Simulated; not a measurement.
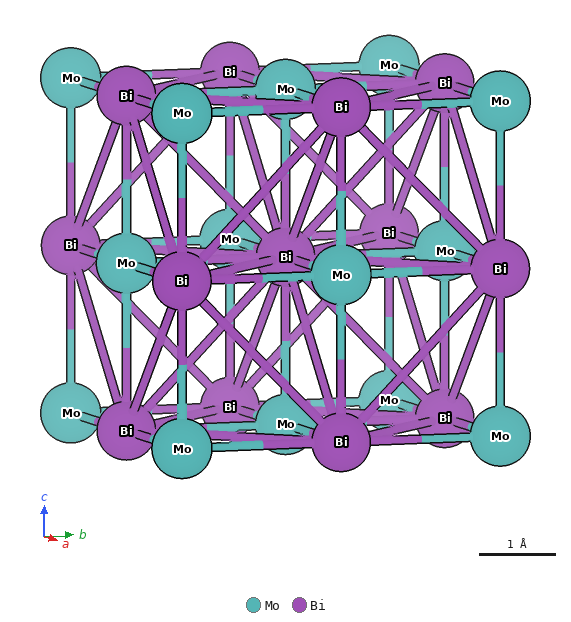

Figure 1. The structure (ball-and-stick view of the cell 4 times as large as that of the calculation, set on its symmetry axes, seen slightly off an axis). An atom can appear more than once, as a periodic image. Near neighbours in the periodic cell (some may lie outside the picture): Mo has 6 Bi at 2.23 Å; Bi has 12 Bi at 3.15 Å and 6 Mo at 2.23 Å.

## Single-point calculation, with input and output: BiMo

- system: BiMo (2 atoms in the cell)
- method: DFT, PBEsol, PAW with the program's default frozen-core files, scalar-relativistic, no spin polarisation

Its volume is 0.50 times that of the source entry. It belongs to a series of runs on one base structure; here: volume scaled by 0.5, to set the pressure.

### The input
```yaml
crystal:
  lattice:
    - [0.0, 2.2267593556, 2.2267593556]
    - [2.2267593556, 0.0, 2.2267593556]
    - [2.2267593556, 2.2267593556, 0.0]
  atoms:
    - { symbol: Mo, position: [0.0, 0.0, 0.0] }
    - { symbol: Bi, position: [0.5, 0.5, 0.5] }
kpoints:
  mp_grid: { grid: [14, 14, 14] }
scf:
  occupations: { method: fermi_dirac, width: 0.1 }
hamiltonian:
  xc: pbesol
  pseudopotentials: { kind: paw }
output:
  forces: true
  stress: true
  eigenvalues: true
```

Launch command:
```bash
dft run input.yaml --threads 1 --pin off --max-ram 3584MiB --backend cpu --events-out ev --progress --plain --runs-dir out
```

### Output
```
Engine: dft, aarch64-unknown-linux-gnu
Pseudopotentials: kind: paw
Pseudopotential: Mo, paw, valence charge 14, recommended cutoff 420 eV (normal), Mo.paw
Pseudopotential: Bi, paw, valence charge 15, recommended cutoff 420 eV (normal), Bi.paw
Functional definition: PBEsol
  exchange = pbesol_x
  correlation = pbesol_c
Crystal: 2 atoms, lattice volume = 22.083 Å³
Basis set: ecut = 420 eV, 411 PW (Γ), exchange–correlation on 48×48×48 points (8 copies of the dense FFT grid, shifted against one another)
Bands: 19, of which v1, the nominal top of the filled ones, is band 15 counted from 1 (14 counted from 0)
Symmetry: 48 space group operations
Space group: Fm-3m (ITA 225), of the structure as read, at distance tolerance 2.8e-5 Å
k-points: 104 of 2744
Non-local potential: Mo, projectors of the file, l = 0: 3, l = 1: 2, l = 2: 2, l = 3: 1
Non-local potential: Bi, projectors of the file, l = 0: 2, l = 1: 2, l = 2: 2, l = 3: 2
PAW form: soft (Blöchl's): semilocal exchange-correlation on the pseudo side does not see the compensation charge
PAW frozen core: Mo, regenerated for the run's functional, and the local potential with it (the file was generated under x = pbe(κ = 0.804, μ = 0.2195149727645171), c = pbe(β = 0.06672455060314922))
PAW frozen core: Bi, regenerated for the run's functional, and the local potential with it (the file was generated under x = pbe(κ = 0.804, μ = 0.2195149727645171), c = pbe(β = 0.06672455060314922))
PAW one-centre angular grid: Mo, 590 points (default); XC on 64 Gauss nodes
PAW one-centre angular grid: Bi, 590 points (default); XC on 64 Gauss nodes
Initial density: superposition of atomic densities (neutral atoms: chi_scale 0, normalization atom), corrected by the library's trained network
Initial wavefunctions: pseudopotential atomic-orbital guess
Functional: x = pbesol(κ = 0.804, μ = 0.12345679012345678), c = pbesol(β = 0.046)
SCF iter   1: F=—  HF=-17122.524676 eV  |F-HF|=—  |Δ(HF+E_count)|=         —  Δρ=3.18e-2  dr2=2.59e-1  ethr=1.77e-3  ⟨swp⟩=5.9  Hψ=10036  notcnv=0
preconditioner: auto → Kerker (q_TF=auto, 2.855 Å⁻¹)  [metal: Δε(μ)=0.038 eV  Ē_g=25.660 eV  σ=0.100 eV  W_gap=0.09  n_scr=14 (ndim 8)  ℏωp=41.1 eV  f_vac=0.000  D(μ)=1.65/eV (n_scr^D=14)]
SCF iter   2: F=—  HF=-17122.480483 eV  |F-HF|=—  |Δ(HF+E_count)|=   4.42e-2  Δρ=1.68e-2  dr2=5.71e-2  ethr=8.92e-4  ⟨swp⟩=2.0  Hψ=3224  notcnv=0
SCF iter   3: F=—  HF=-17122.466954 eV  |F-HF|=—  |Δ(HF+E_count)|=   1.35e-2  Δρ=4.17e-3  dr2=2.27e-3  ethr=1.97e-4  ⟨swp⟩=2.0  Hψ=2822  notcnv=0
SCF iter   4: F=—  HF=-17122.466443 eV  |F-HF|=—  |Δ(HF+E_count)|=   5.11e-4  Δρ=5.64e-4  dr2=4.46e-5  ethr=7.83e-6  ⟨swp⟩=2.2  Hψ=3300  notcnv=0
SCF iter   5: F=—  HF=-17122.466445 eV  |F-HF|=—  |Δ(HF+E_count)|=   1.59e-6  Δρ=8.18e-5  dr2=1.17e-6  ethr=1.54e-7  ⟨swp⟩=1.4  Hψ=2169  notcnv=0
SCF iter   6: F=-17122.466444 eV  HF=-17122.466444 eV  |F-HF|=6.10e-8  |Δ(HF+E_count)|=   5.41e-7  Δρ=2.05e-5  dr2=8.72e-8  ethr=3.45e-10  ⟨swp⟩=7.9  Hψ=10178  notcnv=0
SCF 1 converged in 6 iterations: F = -17122.466444 eV  dr2 = 8.72e-8
  greatest PAW one-centre occupation: 1.007 electrons in one spin orbital (limit 2), on the Mo atom at site 0 (counted from 0), in its partial waves of l = 1
SCF converged after 6 iterations
Free energy (F): -17122.466444 eV
Harris-Foulkes:  -17122.466444 eV  (|F-HF|=6.10e-8)
Internal energy: -17122.414677 eV  (E = F + TS)
E sigma→0 (E₀):  -17122.440561 eV
Entropy (-TS):   -0.051767 eV (-25.883 meV/atom)
Fermi energy:    34.564557 eV
--- Per-component energies (eV) ---
  E_band       = 349.209046
  E_kinetic    = 819.689086
  E_local      = -1230.515112  (includes V_loc(G=0)·N_el)
  E_nonlocal   = 728.451680
  E_hartree    = 438.423695
  E_xc         = -354.525542
  E_vxc        = -401.587328  (∫ρ·V_xc dr)
  E_paw        = -13663.792356  (= ΣΔE_a)
  E_vpaw       = -443.667557  (= ΣTr[D̂ρ^β])
  E_aug_tail   = -0.000440  (compensation charges beyond the density's cutoff)
  E_ewald      = -3860.444739
  E_core_change = 0.299052  (= ΣΔE_core)
  E_smearing   = -0.051767  (= −TS)
  E_closure    = 0.000000  (closes the sum)
  Σ components = -17122.466444   (vs F -17122.466444, Δ=0.00e0)
--- Forces (eV/Å), atoms counted from 1 ---
  atom   1  Mo    -0.00000000    -0.00000000    -0.00000000
  atom   2  Bi     0.00000000    -0.00000000     0.00000000
  max |Σ_I F_I| component: 6.07e-29 eV/Å
--- Stress (GPa, compression-positive) ---
      398.272502       0.000000       0.000000
        0.000000     398.272502      -0.000000
       -0.000000      -0.000000     398.272502
  P = ⅓ Tr σ = 398.2725 GPa (3982.725 kbar)
--- Band table (eV; the first three rows and the last of 104) ---
  k-point 0: bands = ["-26.0152", "-0.5227", "-0.5227", "-0.5227", "8.6128", "8.6128", "9.0969", "9.0969", "9.0969", "16.4135", "32.0227", "32.0227", "32.0227", "34.9705", "34.9705", "37.7678", "39.6866", "39.6866", "39.6866"]
  k-point 1: bands = ["-26.0083", "-0.5868", "-0.5603", "-0.5603", "8.6952", "8.6952", "9.1181", "9.1232", "9.1232", "16.6101", "31.6115", "31.9639", "31.9639", "34.3714", "34.3714", "38.1487", "39.3884", "40.4812", "40.4812"]
  k-point 2: bands = ["-25.9889", "-0.7626", "-0.6630", "-0.6630", "8.9254", "8.9254", "9.1788", "9.1978", "9.1978", "17.1801", "30.5842", "31.6045", "31.6045", "33.4487", "33.4487", "38.3090", "39.5733", "42.1624", "42.1624"]
  k-point 103: bands = ["-25.8841", "-1.2520", "-1.1091", "-1.0098", "9.1581", "9.2639", "9.5308", "9.7881", "9.8886", "20.6957", "28.0129", "28.2257", "28.8977", "35.2227", "35.6118", "35.6755", "38.7872", "41.1416", "47.8035"]
```

### Results in brief

| quantity | value |
| --- | --- |
| outcome | converged |
| space group (tolerance 0.01 Å) | Fm-3m (225) |
| electrons treated | 29 |
| free energy | −17122.4664 eV |
| Fermi energy | 34.565 eV |
| pressure | 398.27 GPa |
| largest force (length of the vector) | under 0.001 eV/Å |
| hardware | 1 thread of Arm Neoverse V2, 112 GiB of memory available, shared host |
| wall time | 2.4 s |
| peak memory | 0.33 GiB |

### Remarks

Spin–orbit coupling is left out, which matters for Bi. The cell is under a pressure of 398 GPa at this level, so it is not at its equilibrium volume.
